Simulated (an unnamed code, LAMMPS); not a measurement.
# Gaps and forces of liquid Al2O3 at 2400 K (210 atoms) up the ladder of functionals, part 2 of 5

Aim: see how levels and forces of liquid Al2O3 at 2400 K (210 atoms) change from semilocal to hybrid functionals, and at what cost.

unnamed code; Kohn-Sham DFT, PBE, PAW (set soft_2), plane waves.

The cell: 84 Al and 126 O. The starting topology of bonds comes from the classical model. Only the Γ point is sampled, in a cell whose shortest periodic width is 13 Å.

So far. Step 3 (Plane-wave single point): The r.m.s. force component of 2.5 eV/Å and the pressure of 6.3 GPa set the scale for the differences below.

## (4) Functional HSE06

HSE06 mixes in a quarter of exact exchange at short range, which counters self-interaction, at a higher cost.

This step: Kohn-Sham DFT, HSE06, PAW (set soft_2), plane waves (unnamed code).

input.yaml reads:

```yaml
crystal:
  lattice:
    - [13.4504, 0.0, 0.0]
    - [0.0, 13.4504, 0.0]
    - [0.0, 0.0, 13.4504]
  atoms:
    [... the 210 atom lines of step 3 ...]
kpoints:
  mp_grid: { grid: [1, 1, 1] }
hamiltonian:
  xc: hse06
scf:
  occupations: { method: fermi_dirac, width: 0.207 }
output:
  forces: true
  stress: true
  populations: true
  dos:
    method: { smearing: { sigma: 0.08 } }
    de: 0.1
    projected: { site_lists: { Al: [Al], O: [O] } }
  eigenvalues: true
```

On the command line:

```
> dft run input.yaml --threads 10 --pin off --max-ram 102400MiB --backend cuda --events-out ev --progress --plain --runs-dir out
```

Output:

```text
Warning: output.stress: scf.convergence.dr2_threshold = 1e-7 eV (the SCF's general default) is looser than the 1.6e-9 eV advised for a printed stress (1e-10 eV for each atom of the cell: 210, of which 16 are counted). What an SCF threshold leaves in a stress goes as its square root, and in the free energy as the threshold itself, and one threshold admits the most on a small cell: [...]
Warning: output.stress: scf.exx.energy_threshold = 1e-6 eV is looser than the 1.6e-7 eV advised for a stress under a hybrid functional (1e-8 eV for each atom of the cell: 210, of which 16 are counted). Every SCF of the exchange loop can meet its threshold on dr2 while the loop round them stops early: [...]
[...]
GPU FFT provider: cuFFT
GPU libraries: cuBLAS 13.8.2, cuFFT 12.4.0, cuSOLVER 12.3.4
Crystal: 210 atoms, lattice volume = 2433.356 Å³
Basis set: ecut = 420 eV, 47497 PW (Γ), exchange–correlation on 180×180×180 points (8 copies of the dense FFT grid, shifted against one another)
Bands: 744, of which v1, the nominal top of the filled ones, is band 504 counted from 1 (503 counted from 0)
Symmetry: 1 space group operations
[...]
k-points: 1
[...]
GPU buffer pool allocated for 729000 grid points (all kernels)
[...]
SCF iter   1: F=—  HF=-116830.591751 eV  |F-HF|=—  |Δ(HF+E_count)|=         —  Δρ=3.51e-3  dr2=4.28e-1  ethr=1.77e-3  ⟨swp⟩=14.0  Hψ=5076  notcnv=0  reapply=1
[...]
SCF iter  13: F=—  HF=-116830.592396 eV  |F-HF|=—  |Δ(HF+E_count)|=   5.65e-9  Δρ=2.89e-7  dr2=1.59e-9  ethr=4.58e-12 (applied; sched 1.00e-12)  ⟨swp⟩=3.0  Hψ=1264  notcnv=0
SCF iter  14: F=-116830.592396 eV  HF=-116830.592396 eV  |F-HF|=0.00e0  |Δ(HF+E_count)|=   1.08e-9  Δρ=1.57e-7  dr2=5.41e-10  ethr=4.56e-12 (applied; sched 1.00e-12)  ⟨swp⟩=2.0  Hψ=1257  notcnv=0
SCF 1 converged in 14 iterations: F = -116830.592396 eV  dr2 = 5.41e-10
[...]
GPU FFT provider: cuFFT
GPU libraries: cuBLAS 13.8.2, cuFFT 12.4.0, cuSOLVER 12.3.4
[...]
GPU buffer pool allocated for 729000 grid points (all kernels)
[...]
Exchange kernel: α = 0.2500, screened, ω = 0.2079 Å⁻¹, Wigner–Seitz truncation, v(0) = 1009.3013 eV·Å³, q-mesh 1×1×1, nearest image of the exchange supercell L = 13.45 Å, pair-density grid 72×72×72, without the augmentation charges, whose exchange is taken in its separable form (sized by the pseudopotential files, [...]
Frozen-core exchange: fock
iter 1 solved again at ethr=1.33e-4 eV; its pass at ethr=1.00e-1 eV (dr2=1.34e0 eV) is discarded
SCF iter   1: F=—  HF=-116847.389489 eV  |F-HF|=—  |Δ(HF+E_count)|=         —  Δρ=7.47e-3  dr2=1.53e0  ethr=1.33e-4  ⟨swp⟩=6.0  Hψ=3905  notcnv=0
[...]
SCF iter   6: F=—  HF=-116847.274262 eV  |F-HF|=—  |Δ(HF+E_count)|=   2.37e-3  Δρ=3.33e-4  dr2=3.28e-3  ethr=7.77e-7  ⟨swp⟩=5.0  Hψ=1475  notcnv=0
SCF iter   7: F=-116847.273483 eV  HF=-116847.273571 eV  |F-HF|=8.88e-5  |Δ(HF+E_count)|=   6.90e-4  Δρ=7.53e-5  dr2=1.58e-4  ethr=2.71e-7  ⟨swp⟩=4.0  Hψ=1318  notcnv=0
SCF 2 stopped early in 7 iterations: F = -116847.273483 eV  dr2 = 1.58e-4
  Residual-converged pass: ⟨swp⟩=5.0  Hψ=2150  notcnv=0  max |occ|·‖R‖ = 6.0e-6 eV (tolerance 6.7e-6 eV)  dr2=1.51e-4  dr2_onsite=8.34e-6  max |Δocc| = 5.6e-10
[...]
hybrid outer 1: dexx = +4.561e-1 eV, tail = 6.90e-4 eV
GPU FFT provider: cuFFT
GPU libraries: cuBLAS 13.8.2, cuFFT 12.4.0, cuSOLVER 12.3.4
GPU buffer pool allocated for 729000 grid points (all kernels)
[...]
Frozen-core exchange: fock
SCF iter   1: F=—  HF=-116847.270101 eV  |F-HF|=—  |Δ(HF+E_count)|=         —  Δρ=6.93e-5  dr2=1.05e-4  ethr=3.42e-7  ⟨swp⟩=20.0  Hψ=3432  notcnv=0  reapply=1
[...]
SCF iter   7: F=—  HF=-116847.270098 eV  |F-HF|=—  |Δ(HF+E_count)|=   8.73e-9  Δρ=2.84e-7  dr2=1.93e-9  ethr=3.45e-12  ⟨swp⟩=6.0  Hψ=1327  notcnv=0  defer=5
SCF iter   8: F=-116847.270098 eV  HF=-116847.270098 eV  |F-HF|=5.38e-10  |Δ(HF+E_count)|=   4.76e-9  Δρ=2.49e-7  dr2=8.55e-10  ethr=3.18e-12 (applied; sched 1.00e-12)  ⟨swp⟩=3.0  Hψ=1257  notcnv=0
SCF 3 converged in 8 iterations: F = -116847.270098 eV  dr2 = 8.55e-10
[...]
hybrid outer 2: dexx = +1.296e-5 eV, tail = 5.80e-8 eV, Δε = 4.25e-3 eV (about 4.36e-5 eV left of the loop's levels), ΔF = 1.13e-2 eV/Å (tail 5.46e-4)
hybrid SCF converged: 2 outer / 15 inner (+14 warm-up), last move |dexx| = 1.30e-5 eV, tail = 5.80e-8 eV
Stability not checked: this state was not tested for a lower state beside it, because the functional holds exact exchange (a hybrid, or Hartree-Fock), whose exchange loop this test does not read (fock_operator; see scf.lower_state_search)
Free energy (F): -116847.270098 eV
Frozen-core exchange: fock
[...]
Internal energy: -116847.254397 eV  (E = F + TS)
E sigma→0 (E₀):  -116847.262247 eV
Entropy (-TS):   -0.015701 eV (-0.075 meV/atom)
Fermi energy:    6.133204 eV
[...]
Σ components = -116847.270098   (vs F -116847.270098, Δ=1.46e-11)
--- Forces (eV/Å), atoms counted from 1 ---
  atom   1  Al    -8.24877826     3.17074799    -7.15892418
  atom   2  Al     0.67464476     1.11802912     3.75386755
  atom   3  Al     0.55174937    -2.58831745     4.06784842
  atom   4  Al    -6.08669028     2.66191345    -0.20610380
[...]
atom 210  O      0.11288349    -1.44455988    -0.20580277
  max |Σ_I F_I| component: 2.32e-4 eV/Å
--- Stress (GPa, compression-positive) ---
        3.498538      -1.872201       0.445437
       -1.872199      -0.458276      -1.415674
        0.445439      -1.415673      -0.879860
  P = ⅓ Tr σ = 0.7201 GPa (7.201 kbar)
--- Band table (eV) ---
[...]
--- Löwdin populations: 210 sites ---
  site symbol       q [e]
     0     Al      1.5984
     1     Al      1.6314
     2     Al      1.6405
[...]
209      O      6.8319
  spilling = 0.009262 (of n_electrons = 1008.000000)
```

Wall time 66 s (1 × NVIDIA H100 80GB HBM3 with 10 threads of AMD EPYC 7R13 (Zen 3), shared host); peak memory 10 GiB.

That memory is the host's; the program planned up to 9.1 GiB on the GPU.

The program notes that the exchange threshold is loose for the stress and the SCF threshold is loose for the stress.

Forces differ from the reference by 168 meV/Å r.m.s., 6.6 % of their size; the pressure by -5.5 GPa and the gap by +1.3 eV. It took 66 s and 29 cycles; the reference's time can't be set against it, since the two runs asked for unlike analyses.

Numbers from this run:

```
free energy                                      : -116847.2701 eV
free energy per atom                             : -556.4156 eV/atom
SCF cycles                                       : 29
pressure                                         : 0.7201 GPa
r.m.s. force component                           : 2.563 eV/Å
longest force                                    : 11.84 eV/Å
Fermi energy                                     : 6.133 eV
gap (highest filled to lowest empty level) : 2.542 eV
spilling of the projection                       : 0.009262
```

Length of the force by element and coordination:

```
element  coordination  atoms  mean length of the force (eV/Å)  spread  least  most
     Al           all     84                             4.64    2.23   1.01  11.4
     Al             3      7                             5.70    1.21   4.26  7.49
     Al             4     58                             4.82    2.31   1.01  11.4
     Al             5     16                             3.61    1.70   1.13  6.83
     Al             6      3                              4.2    2.75   2.22  8.10
      O           all    126                             3.37    1.96  0.304  11.8
      O             2     33                             3.52    2.15  0.554  9.26
      O             3     87                             3.22    1.84  0.304  11.8
      O             4      6                             4.79    1.98   1.17  7.88
```

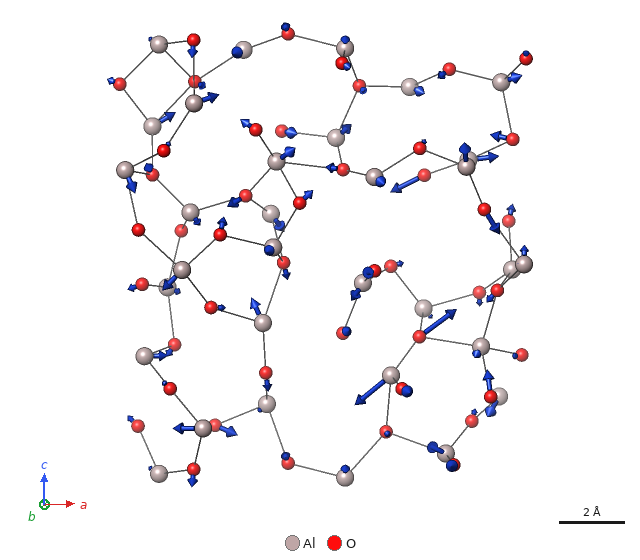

Forces as arrows; the longest in the cell is 11.8 eV/Å. Drawn is a slice 4 Å thick, seen along the normal of the ac plane.

Löwdin charges by element and coordination (they lack the spilled electrons, 0.044 e an atom on average):

```
element  coordination  atoms  mean charge (e)  spread   least    most
     Al           all     84             1.40  0.0388    1.31    1.51
     Al             3      7             1.43  0.0403    1.38    1.51
     Al             4     58             1.41  0.0352    1.32    1.50
     Al             5     16             1.37  0.0279    1.31    1.42
     Al             6      3             1.35  0.0092    1.34    1.36
      O           all    126           -0.861  0.0296  -0.944  -0.785
      O             2     33           -0.881  0.0308  -0.944  -0.816
      O             3     87           -0.855  0.0249  -0.911  -0.808
      O             4      6           -0.849  0.0368  -0.902  -0.785
```

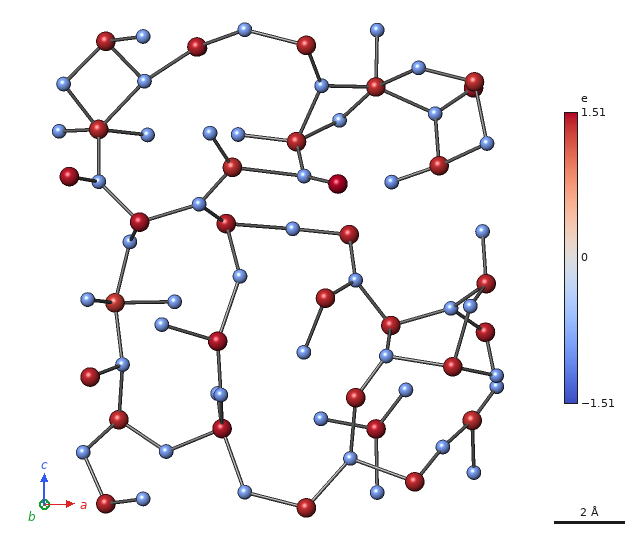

Atoms coloured by Löwdin charge. Drawn is a slice 4 Å thick, seen along the normal of the ac plane.

Density of states as counts of states in windows of 1 eV (from the Fermi level), total and the larger projections:

```
from (eV)  to (eV)  total    O p  Al p  Al s
      -18      -12    0.0    0.0   0.0   0.0
      -12      -11    1.9    1.5   0.1   0.2
      -11      -10   18.6   14.1   1.4   2.6
      -10       -9   45.4   34.9   3.9   5.4
       -9       -8   71.8   56.3   7.3   6.3
       -8       -7   93.4   75.4  11.0   4.4
       -7       -6  113.4   96.2  11.5   2.7
       -6       -5  119.3  105.6   8.9   1.8
       -5       -4  116.1  106.3   5.8   1.1
       -4       -3  104.2   97.7   3.5   0.6
       -3       -2   64.4   61.0   1.8   0.3
       -2       -1    7.5    7.2   0.2   0.0
       -1        1    0.0    0.0   0.0   0.0
        1        2    2.0    0.2   0.2   1.1
        2        3   11.8    2.3   3.5   3.7
        3        4   20.8    3.9   7.0   6.1
        4        5   35.4    5.6  15.4   8.4
```

The curve was stored every 0.10 eV, coarse against its broadening of 0.08 eV, so these counts are rough.

Between -26 and -18 eV lie 252 more states.

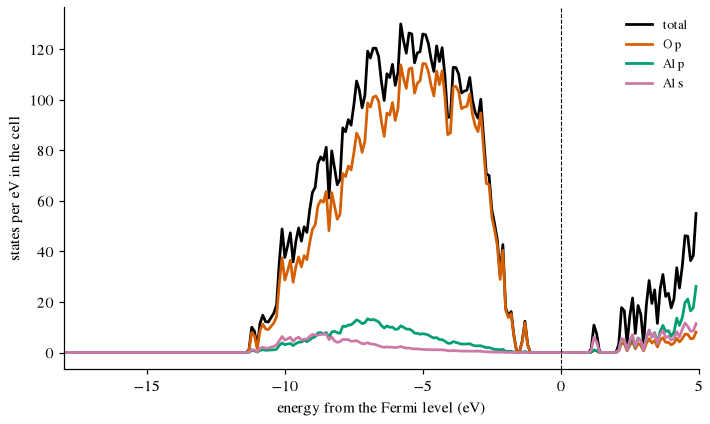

Total and projected density of states, with the broadening of the input.

The levels nearest the highest filled one (over half full), pooled over k-points and spins:

```
level less the highest filled one (eV)  occupation
                                -0.821           2
                                -0.777           2
                                -0.757           2
                                -0.581           2
                                -0.465           2
                                     0        2.00
                                  2.54       0.005
                                  3.52           0
                                  3.59           0
                                  3.86           0
                                  3.89           0
                                  4.10           0
```

## (5) Functional r2SCAN (500 eV)

The meta-GGA r2SCAN uses the kinetic energy density as well as the density and its gradient. Besides, the cutoff goes from 420 to 500 eV.

This step: Kohn-Sham DFT, r2SCAN, PAW (set soft_2), plane waves (unnamed code).

input.yaml, as its differences from that of step 4:

```diff
@@ -10,3 +10,3 @@
 hamiltonian:
-  xc: hse06
+  xc: r2scan
 scf:
```

Output:

```text
[...]
GPU FFT provider: cuFFT
GPU libraries: cuBLAS 13.8.2, cuFFT 12.4.0, cuSOLVER 12.3.4
Crystal: 210 atoms, lattice volume = 2433.356 Å³
Basis set: ecut = 500 eV, 61805 PW (Γ), exchange–correlation on 400×400×400 points (64 copies of the dense FFT grid, shifted against one another)
Bands: 744, of which v1, the nominal top of the filled ones, is band 504 counted from 1 (503 counted from 0)
Symmetry: 1 space group operations
[...]
k-points: 1
[...]
GPU buffer pool allocated for 1000000 grid points (all kernels)
[...]
SCF iter   1: F=—  HF=-117250.482405 eV  |F-HF|=—  |Δ(HF+E_count)|=         —  Δρ=9.09e-3  dr2=2.73e0  dr2_τ=1.34e1  ethr=1.77e-3  ⟨swp⟩=5.0  Hψ=3163  notcnv=0  defer=115
[...]
SCF iter   9: F=—  HF=-117256.775812 eV  |F-HF|=—  |Δ(HF+E_count)|=   1.61e-6  Δρ=5.93e-6  dr2=8.82e-7  dr2_τ=9.09e-8  ethr=5.37e-10  ⟨swp⟩=2.0  Hψ=975  notcnv=0  defer=156
SCF iter  10: F=-117256.775812 eV  HF=-117256.775812 eV  |F-HF|=1.65e-8  |Δ(HF+E_count)|=   5.07e-8  Δρ=1.90e-6  dr2=8.26e-8  dr2_τ=9.20e-9  ethr=9.92e-12  ⟨swp⟩=17.0  Hψ=4240  notcnv=0
SCF 1 converged in 10 iterations: F = -117256.775812 eV  dr2 = 8.26e-8
[...]
SCF converged after 10 iterations
Free energy (F): -117256.775812 eV
[...]
Internal energy: -117256.682081 eV  (E = F + TS)
E sigma→0 (E₀):  -117256.728947 eV
Entropy (-TS):   -0.093732 eV (-0.446 meV/atom)
Fermi energy:    6.448880 eV
[...]
Σ components = -117256.775812   (vs F -117256.775812, Δ=0.00e0)
--- Forces (eV/Å), atoms counted from 1 ---
  atom   1  Al    -8.32779772     3.20123563    -7.16082842
  atom   2  Al     0.54413763     1.15054273     3.70161100
  atom   3  Al     0.72364233    -2.54493289     4.07088315
  atom   4  Al    -6.12204496     2.68215695    -0.25908063
[...]
atom 210  O      0.13542292    -1.38888693    -0.20693464
  max |Σ_I F_I| component: 5.61e-4 eV/Å
--- Stress (GPa, compression-positive) ---
        4.001707      -1.917765       0.454804
       -1.917772       0.032666      -1.366699
        0.454817      -1.366730      -0.486623
  P = ⅓ Tr σ = 1.1826 GPa (11.826 kbar)
--- Band table (eV) ---
[...]
--- Löwdin populations: 210 sites ---
  site symbol       q [e]
     0     Al      1.6020
     1     Al      1.6288
     2     Al      1.6443
[...]
209      O      6.8309
  spilling = 0.009139 (of n_electrons = 1008.000000)
```

The job ended after 6.2 s (1 × NVIDIA H100 80GB HBM3 with 10 threads; peak memory 1.6 GiB).

That memory is the host's; the program planned up to 8.4 GiB on the GPU.

Forces differ from the reference by 129 meV/Å r.m.s., 5.0 % of their size; the pressure by -5.1 GPa and the gap by +0.43 eV. It took 6.2 s and 10 cycles; the reference's time can't be set against it, since the two runs asked for unlike analyses.

## (6) Functional LDA

LDA has no gradient correction and tends to overbind.

This step: Kohn-Sham DFT, LDA, PAW (set soft_2), plane waves (unnamed code).

input.yaml, as its differences from that of step 5:

```diff
@@ -10,3 +10,3 @@
 hamiltonian:
-  xc: r2scan
+  xc: lda
 scf:
```

Output:

```text
[...]
GPU FFT provider: cuFFT
GPU libraries: cuBLAS 13.8.2, cuFFT 12.4.0, cuSOLVER 12.3.4
Crystal: 210 atoms, lattice volume = 2433.356 Å³
Basis set: ecut = 420 eV, 47497 PW (Γ)
Bands: 744, of which v1, the nominal top of the filled ones, is band 504 counted from 1 (503 counted from 0)
Symmetry: 1 space group operations
[...]
k-points: 1
[...]
GPU buffer pool allocated for 729000 grid points (all kernels)
[...]
SCF iter   1: F=—  HF=-113245.962920 eV  |F-HF|=—  |Δ(HF+E_count)|=         —  Δρ=1.49e-2  dr2=5.21e0  ethr=1.77e-3  ⟨swp⟩=5.0  Hψ=3173  notcnv=0  defer=105
[...]
SCF iter  11: F=—  HF=-113244.437587 eV  |F-HF|=—  |Δ(HF+E_count)|=   1.25e-7  Δρ=2.16e-6  dr2=1.38e-7  ethr=1.35e-10  ⟨swp⟩=2.0  Hψ=1013  notcnv=0  defer=105
SCF iter  12: F=-113244.437587 eV  HF=-113244.437587 eV  |F-HF|=3.52e-9  |Δ(HF+E_count)|=   1.26e-8  Δρ=1.08e-6  dr2=3.09e-8  ethr=9.92e-12  ⟨swp⟩=16.0  Hψ=3582  notcnv=0
SCF 1 converged in 12 iterations: F = -113244.437587 eV  dr2 = 3.09e-8
[...]
SCF converged after 12 iterations
Free energy (F): -113244.437587 eV
[...]
Internal energy: -113244.169210 eV  (E = F + TS)
E sigma→0 (E₀):  -113244.303398 eV
Entropy (-TS):   -0.268377 eV (-1.278 meV/atom)
Fermi energy:    6.026895 eV
[...]
Σ components = -113244.437587   (vs F -113244.437587, Δ=0.00e0)
--- Forces (eV/Å), atoms counted from 1 ---
  atom   1  Al    -7.88186241     3.05352779    -6.86696427
  atom   2  Al     0.41084131     1.15330660     3.42845124
  atom   3  Al     0.73817926    -2.41035133     3.81428810
  atom   4  Al    -5.89095375     2.53751337    -0.23925588
[...]
atom 210  O      0.16516608    -1.32306323    -0.24018335
  max |Σ_I F_I| component: 1.68e-4 eV/Å
--- Stress (GPa, compression-positive) ---
        0.698249      -1.853119       0.479918
       -1.853119      -3.011349      -1.277826
        0.479919      -1.277826      -3.579478
  P = ⅓ Tr σ = -1.9642 GPa (-19.642 kbar)
--- Band table (eV) ---
[...]
--- Löwdin populations: 210 sites ---
  site symbol       q [e]
     0     Al      1.6927
     1     Al      1.7210
     2     Al      1.7427
[...]
209      O      6.7630
  spilling = 0.009022 (of n_electrons = 1008.000000)
```

The job ended after 4.1 s (1 × NVIDIA H100 80GB HBM3 with 10 threads; peak memory 1.3 GiB).

That memory is the host's; the program planned up to 7 GiB on the GPU.

Forces differ from the reference by 167 meV/Å r.m.s., 6.5 % of their size; the pressure by -8.2 GPa and the gap by -0.048 eV.

(Continued in part 3 of 5.)

[Logs are printed without paths, hosts, clocks, repeated set-up lines and the standing remarks that a program may print on its own settings, such as how far it seeks lower states.]

[Hosts, paths, dates, database ids (printed as entryN), source tags and the programs' standing remarks are cut or masked in the printed files.]
